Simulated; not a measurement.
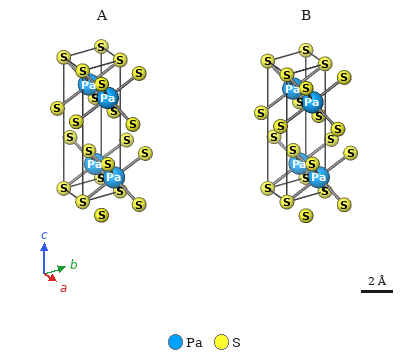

Two geometries of crystalline Pa2S3 (built on the La2O3 type), drawn at one scale. One is the start of a relaxation, the other its converged end. Style: ball-and-stick. Shown: the cell of the calculation, repeated 2 × 1 × 1 with one cell outlined, slightly off an axis.

The calculation used an electronic-structure code, DFT PBEsol, scalar-relativistic, plane waves, PAW. Settings: plane-wave cutoff 420 eV; k-point mesh 8 × 8 × 4; occupations gaussian; smearing width 0.05 eV; collinear spin; cell relaxed at fixed volume; force threshold 0.04 eV/Å; at most 40 steps.

**Which of the two is the end point?**

Structure B is the relaxed one. Case: volume 22.718 Å^3/atom. The largest moves relative to the cell, 0.12 Å, are those of S atoms. By element the largest moves are S 0.12 Å, Pa 0.06 Å. The drawn cell changes at constant volume: a = b 3.821 → 3.877 Å (+1.5 %), c 8.982 → 8.724 Å (−2.9 %). Some distances before and after: Pa–S 2.664 → 2.702 Å, Pa–S 2.641 → 2.678 Å. The space group stays P-3m1 (No. 164). After 3 accepted moves (4 points after the start) the energy has fallen by 91.6 meV per cell of the calculation. The largest force component goes from 0.62 to 0.012 eV/Å. Pressure: 6.27 GPa at the start and 1.34 GPa at the end. The SCF was repeated once at an unchanged geometry on a basis and grid sized afresh for the cell, which shifted the energy by 0.1 meV per cell of the calculation at most. The program noted that the starting moments weren't kept.

The PBEsol fixed-volume relaxation behind this (5 atoms in its input) took 91 s of wall time on 4 threads (processor not recorded). The program was a development build.
